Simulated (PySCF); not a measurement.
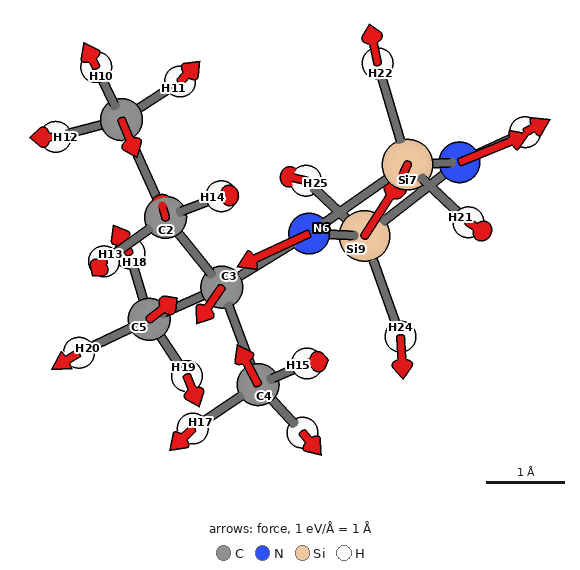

Starting geometry of C5H16N2Si2 with the computed forces as red arrows. The picture is a ball-and-stick view, seen at a tilt.

The start comes from GFN2-xTB.

Computed with PBE0-D3(BJ)/def2-SVP geometry optimisation, gas phase (PySCF). 

**Is this structure relaxed? If not, where do the atoms go?**

It isn't relaxed: the largest force vector, on Si atoms, is 1.48 eV/Å. The final displacements follow the starting forces only in part (cosine between the two patterns 0.34). The energy falls by 21.9 kJ/mol in 8 geometry steps. The largest moves after the best rigid fit, 0.11 Å, are those of N and H atoms. Largest moves by element: N 0.11 Å, H 0.11 Å, Si 0.06 Å, C 0.03 Å. Among the contacts that change: H–Si 1.464 → 1.499 Å, C–N 1.438 → 1.456 Å, C–H 1.085 → 1.100 Å, N–Si 1.742 → 1.752 Å. Bond angles that change, for instance: H–Si–H 112.4° → 106.6°, N–Si–N 83.2° → 86.8°, Si–N–Si 97.0° → 93.5°. The run took 4.5 min on 1 thread of AMD EPYC 7R43 64-Core Processor, with other jobs on the host.
